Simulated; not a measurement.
Bi (R-3m, No. 166): the geometry given to an electronic-structure calculation, possibly off equilibrium.

```xyz
6
Lattice="4.5790 0.0000 0.0000 -2.2895 3.9655 0.0000 0.0000 0.0000 12.2172" Properties=species:S:1:pos:R:3 pbc="T T T"
Bi    0.0000    2.6437   10.9867
Bi    0.0000    0.0000    9.3753
Bi    0.0000    0.0000    2.8419
Bi    2.2895    1.3218    1.2305
Bi    2.2895    1.3218    6.9143
Bi    0.0000    2.6437    5.3029
```

What will a HAADF-like image along [001] show? Simulated incoherent Z contrast: every atom adds Z^1.7 spread by a probe of 1.30 Å full width; channelling and multiple scattering are left out. The probe carries 25 % of its weight in a tail 2.5 times as wide. The display is stretched by a gamma of 0.65; percentages refer to the linear signal.

The columns repeat on a hexagonal net with a repeat of 2.64 Å (plane group p6mm). All columns are alike (Bi). The shortest distance between visible columns is 2.64 Å in projection. Along the beam the structure repeats every 12.22 Å (by the cell; the image doesn't show it).

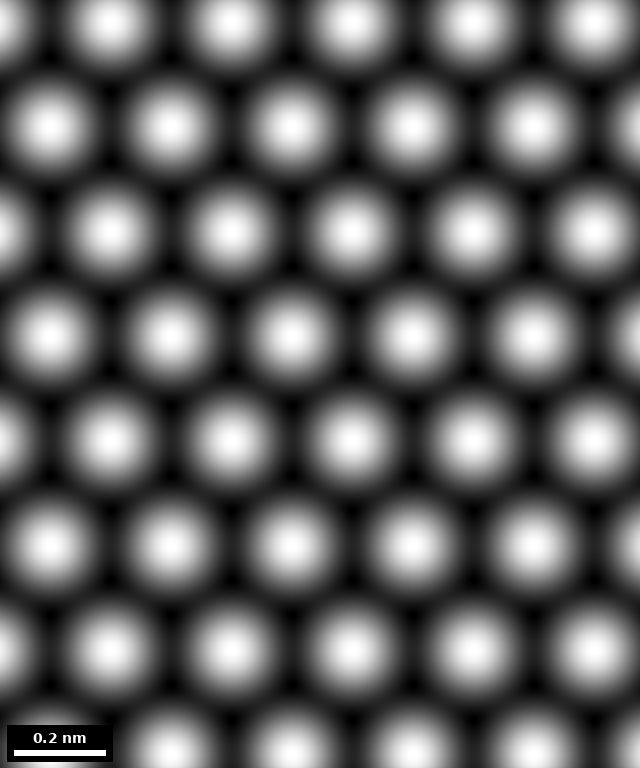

The simulated image.

The HSE06 single point behind this (2 atoms in its input) took 2.5 min of wall time on 4 threads (processor not recorded). The program was a development build.
